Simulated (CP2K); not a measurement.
**BHSCl (SMILES S[B]Cl): PM6**

Aim: the vertical ionisation energy of BHSCl at PM6, from 2 runs. 

The calculation is run with CP2K 2026.2.

3 further runs of the same task are left out: 3 set aside as unsound or not needed.

## Step 1: The system as given

The species is BHSCl (4 atoms), meant as a doublet with charge 0. As SMILES, `S[B]Cl`. The coordinates come from a PBE0-D4/def2-TZVP relaxation.

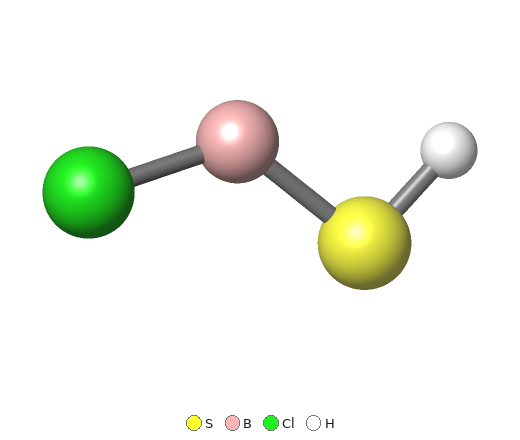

Viewed from a chosen angle; sulfur yellow, boron pink, chlorine green, hydrogen white.

## Step 2: A single-point energy at PM6

The input, calc.inp:

```
&GLOBAL
 PROJECT_NAME calc
 RUN_TYPE ENERGY
 PRINT_LEVEL MEDIUM
&END GLOBAL

&FORCE_EVAL
 METHOD Quickstep
 &DFT
  CHARGE 0
  MULTIPLICITY 2
  SPIN_POLARIZED T
  &QS
   METHOD PM6
   EPS_DEFAULT 1.0E-10
   &SE
    &COULOMB
     CUTOFF [angstrom] 50
     RC_RANGE [angstrom] 0
    &END COULOMB
    &EXCHANGE
     CUTOFF [angstrom] 50
     RC_RANGE [angstrom] 0
    &END EXCHANGE
   &END SE
  &END QS
  &POISSON
   PERIODIC NONE
   POISSON_SOLVER ANALYTIC
  &END POISSON
  &SCF
   SCF_GUESS ATOMIC
   EPS_SCF 1.0E-07
   MAX_SCF 80
   &DIAGONALIZATION
    ALGORITHM STANDARD
   &END DIAGONALIZATION
   &MIXING
    METHOD DIRECT_P_MIXING
    ALPHA 0.4
   &END MIXING
  &END SCF
  &PRINT
   &MOMENTS
    PERIODIC F
    REFERENCE COM
    MAX_MOMENT 1
   &END MOMENTS
   &MO ON
    ENERGIES T
    OCCUPATION_NUMBERS T
    NDIGITS 6
    &EACH
     QS_SCF 0
    &END EACH
    ADD_LAST NUMERIC
   &END MO
   &HIRSHFELD OFF
   &END HIRSHFELD
  &END PRINT
 &END DFT
 ! structure
 &SUBSYS
  ! box in angstrom
  &CELL
   ABC [angstrom] 15.8 13.4 13
   PERIODIC NONE
  &END CELL
  &COORD
   S      0.566400    -0.789100     0.531400
   B     -0.299600     0.475700    -0.345800
   Cl    -2.014100     0.616000    -0.427300
   H      1.802900    -0.362900     0.221400
  &END COORD
  &TOPOLOGY
   &CENTER_COORDINATES
   &END CENTER_COORDINATES
  &END TOPOLOGY
 &END SUBSYS
&END FORCE_EVAL
```

Started as:

```sh
OMP_NUM_THREADS=1 cp2k.psmp -i calc.inp -o calc.out
```

Log:

```text
CP2K| version string:                                       CP2K version 2026.2
[...]
 GLOBAL| Method name                                                        CP2K
[...]
 GLOBAL| Run type                                                         ENERGY
[...]
                             - Atoms:                                          4
[...]
                             - Spherical basis functions:                     23
[...]
 Number of electrons:                                                          9
[...]
     1 P_Mix/Diag. 0.40E+00    0.0     0.61003604       -16.0639963781 -1.61E+01
[...]
    33 DIIS/Diag.  0.11E-06    0.0     0.00000009       -18.2952694321 -2.95E-13
  *** SCF run converged in    33 steps ***
  Core-core repulsion energy [eV]:                            514.17330858794958
  Core Hamiltonian energy [eV]:                              -765.55296333606759
  Two-electron integral energy [eV]:                         -492.91988905513267
  Electronic energy [eV]:                                   -1012.01290786363393
  Total energy [eV]:                                         -497.83959927568435
  Atomic reference energy [eV]:                               497.71640393479134
  Heat of formation [kcal/mol]:                                -2.84095227641886
[...]
 SE_DIPOLE| Moment [Debye]         -1.36828083      -0.31172340       0.23133751
 SE_DIPOLE| Derivative [a.u.]       0.00000000       0.00000000       0.00000000
 ENERGY| Total FORCE_EVAL ( QS ) energy [hartree]            -18.295269432088627
[...]
```

Wall time 0.52 s (1 thread of Arm Neoverse N1, shared host); peak memory 0.13 GiB.

## Step 3: The singlet cation

The input, job.inp:

```
&GLOBAL
  PROJECT job
  RUN_TYPE ENERGY
  PRINT_LEVEL MEDIUM
&END

&FORCE_EVAL
  METHOD QUICKSTEP
  &DFT
    CHARGE 1
    MULTIPLICITY 1
    &QS
      METHOD PM6
      EPS_DEFAULT 1.0E-10
      &SE
        &COULOMB
          CUTOFF [angstrom] 50
          RC_RANGE [angstrom] 0
        &END
        &EXCHANGE
          CUTOFF [angstrom] 50
          RC_RANGE [angstrom] 0
        &END
      &END
    &END
    ! no periodic images
    &POISSON
      PERIODIC NONE
      POISSON_SOLVER ANALYTIC
    &END
    &SCF
      SCF_GUESS ATOMIC
      EPS_SCF 1.0E-07
      MAX_SCF 50
      &OT ON
        MINIMIZER CG
        PRECONDITIONER FULL_ALL
      &END
      &OUTER_SCF
        EPS_SCF 1.0E-07
        MAX_SCF 5
      &END
    &END
    ! extra output
    &PRINT
      &MOMENTS
        PERIODIC F
        REFERENCE COM
        MAX_MOMENT 1
      &END
      &MO_CUBES
        NLUMO 1
        NHOMO -1
        WRITE_CUBE F
      &END
      &HIRSHFELD OFF
      &END
    &END
  &END
  &SUBSYS
    &CELL
      ABC [angstrom] 15.8 13.4 13
      PERIODIC NONE
    &END
    &COORD
      S      0.566400    -0.789100     0.531400
      B     -0.299600     0.475700    -0.345800
      Cl    -2.014100     0.616000    -0.427300
      H      1.802900    -0.362900     0.221400
    &END
    &TOPOLOGY
      &CENTER_COORDINATES
      &END
    &END
  &END
&END
```

Started as:

```sh
OMP_NUM_THREADS=1 cp2k.psmp -i job.inp -o job.out
```

Log:

```text
CP2K| version string:                                       CP2K version 2026.2
[...]
 GLOBAL| Method name                                                        CP2K
[...]
 GLOBAL| Run type                                                         ENERGY
[...]
                             - Atoms:                                          4
[...]
                             - Spherical basis functions:                     23
[...]
 Number of electrons:                                                         16
[...]
     1 OT CG       0.15E+00    0.0     0.28900287       -15.9787598359 -1.60E+01
[...]
    46 OT CG       0.93E-01    0.0     0.00000009       -17.9904699661 -2.31E-13
  *** SCF run converged in    46 steps ***
  Core-core repulsion energy [eV]:                            514.17330858794958
  Core Hamiltonian energy [eV]:                              -732.13634385574574
  Two-electron integral energy [eV]:                         -543.16509747800239
  Electronic energy [eV]:                                   -1003.71889259474688
  Total energy [eV]:                                         -489.54558400679730
  Atomic reference energy [eV]:                               497.71640393479134
  Heat of formation [kcal/mol]:                               188.42359870410621
[...]
 SE_DIPOLE| Moment [Debye]         -3.65490270      -0.71105524       0.53317737
 SE_DIPOLE| Derivative [a.u.]       0.00000000       0.00000000       0.00000000
 *** WARNING in qs_scf_post_se.F:140 :: Printing of MO cube files not ***
 *** implemented for Semi-Empirical method.                           ***
 ENERGY| Total FORCE_EVAL ( QS ) energy [hartree]            -17.990469966078056
[...]
```

Wall time 1.1 s (1 thread of Arm Neoverse N1, shared host); peak memory 0.14 GiB.

## Step 4: Summary of results

Level: PM6.

| quantity | value |
| --- | --- |
| doublet BHSCl: total energy | -18.29527 Eh |
| doublet BHSCl: dipole moment | 1.42 D |
| doublet BHSCl: HOMO energy (highest over α and β) | -8.53 eV |
| doublet BHSCl: heat of formation | -2.8 kcal/mol |
| singlet cation: total energy | -17.99047 Eh |
| singlet cation: heat of formation | 188.4 kcal/mol |
| vertical ionisation energy (to the singlet cation) | 8.294 eV |

**Reading.** The vertical ionisation energy comes to 8.29 eV (191 kcal/mol). Only the singlet of the ionised species was computed; a triplet could lie lower.
